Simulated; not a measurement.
## Single-point calculation of W

W (slab, 5 atoms in the cell), set up with DFT, LDA, all-electron LAPW, Dirac equation with spin-orbit coupling.

It belongs to a series of runs on one base structure; here: spin-orbit coupling on, LAPW.

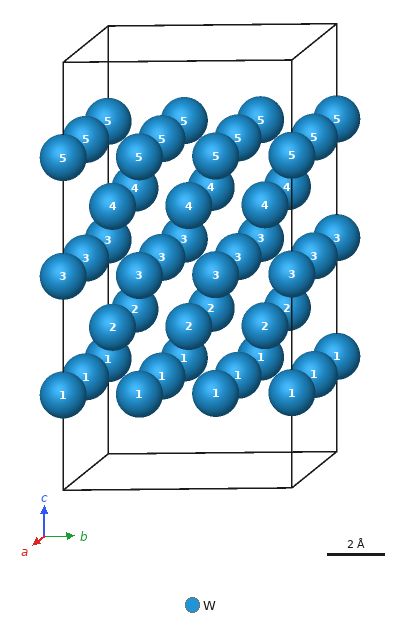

Fig. 1: The structure as given in the input (spheres-only view of the 2 × 3 repeat of the cell, with the vacuum cut short, seen slightly off an axis; atoms are numbered from 1 in the order of the input).

## Input
```yaml
crystal:
  lattice:
    - [2.7147070646, 0.0, 0.0]
    - [-0.9049023548, 2.5594503657, 0.0]
    - [0.0, 0.0, 24.8662]
  atoms:
    - { symbol: W, position: [0.0, 0.0, 0.3246288339] }
    - { symbol: W, position: [0.5, 0.5, 0.4106519672] }
    - { symbol: W, position: [0.0, 0.0, 0.5] }
    - { symbol: W, position: [0.5, 0.5, 0.589348034] }
    - { symbol: W, position: [0.0, 0.0, 0.6753711649] }
kpoints:
  mp_grid: { grid: [16, 16, 1] }
scf:
  occupations: { method: fermi_dirac, width: 0.05 }
hamiltonian:
  xc: lda
  pseudopotentials: { kind: all_electron, lapw: { basis_error: 0.001 } }
output:
  forces: true
  stress: true
  eigenvalues: true
efield:
  axis: 3
  amplitude: 0
  dipole_correction: true
magnetization:
  noncollinear: true
  spin_orbit: true
```

Hardware: 2 threads of Intel Xeon (Sapphire Rapids), 64 GiB of memory available, shared host.

Launch command:
```bash
dft run input.yaml --threads 2 --pin off --max-ram 4096MiB --backend cpu --events-out ev --progress --plain --runs-dir out
```

## The program's output
```
LAPW: plane waves up to 9.055 Å⁻¹, error target 1.0e-3 eV per atom; Dirac's equation on spinors; W in spheres of 1.326 Å, 44 of its electrons in bands (how accurate: hamiltonian.pseudopotentials.lapw.basis_error, Limitations)
Engine: dft, x86_64-unknown-linux-gnu
Pseudopotentials: kind: all_electron
Pseudopotential: W, LAPW, valence charge 44, lapw/all_electron/dirac/gaussian/W, Dirac's equation, gaussian nucleus
Functional definition: SPW92
  exchange = slater_x
  correlation = pw_c
non-collinear run that drives no moment, with spin-orbit: no starting moment large enough to seed its density (crystal.atoms[].spin), no starting occupations that ask for one, no magnetisation constraint and no magnetic field, so the semilocal B_xc is pinned to zero
Error: memory limit exceeded: the `scf loop` phase needs 6.14 GiB against the run's memory maximum of 4.00 GiB; largest carriers: full-potential states 2.56 GiB, wavefunctions 1.85 GiB, full-potential basis 0.69 GiB, eigensolver slots 0.42 GiB, unmodelled-tail allowance 0.30 GiB; a smaller basis.ecutwfc or, where none is typed, a larger hamiltonian.pseudopotentials.lapw.basis_error lowers the `full-potential` rows, and so do fewer k-points and bands; a spill directory would not be enough: with 73 of 73 wavefunction blocks spilled the largest phase would still need 4.32 GiB
with nothing else changed it takes a maximum of at least 6.15 GiB, with nothing to spare, and 6.76 GiB leaves up to a tenth: --max-ram 6.76GiB where that set the maximum, else more of the term that did, and with no share typed, where 6.76 GiB is over 0.88 of the host's memory or its container's limit, a share of 0.88 or more that holds the maximum too (--max-ram-frac F), where one does; The budget is ten elevenths of this run's memory maximum, which was set by `override`, `--max-ram`. Only more of that lifts it, as far as the next of its terms, where there is one: `probe`, the memory found free on the host or within its container's limit (plus what this process already holds); `hard-limit-fraction`, `--max-ram-frac`'s share of the host's memory or its container's limit, at most the whole. Or run on fewer --threads (every phase holds memory for each worker), or reduce the deck (k-points, bands, cutoff, basis.xc_grid; a resume cannot: its deck is fixed); --dry-run prints the memory plan (there is none under scf.eigensolver.kind: dense, nor of a phonons: deck that is refused for the q-mesh of its integrals; under relax.cell it leaves out what runs after the relaxation; the manual's page Python interface lists what else it leaves out, under The engine at run.memory_plan())
```

## What the run reported

- outcome: refused by the program

## What went wrong

The program refused the input: “memory limit exceeded: the `scf loop` phase needs 6.14 GiB against the run's memory maximum of 4.00 GiB; largest carriers: full-potential states 2.56 GiB, wavefunctions 1.85 GiB, full-potential basis 0.69 GiB, eigensolver slots 0.42 GiB, unmodelled-tail allowance 0.30 GiB …”

Run time: the run behind this (5 atoms in its input) lasted 0.3 s of wall time on 2 threads of Intel Xeon Platinum 8488C (Sapphire Rapids). The machine was shared, and the program was a development build.
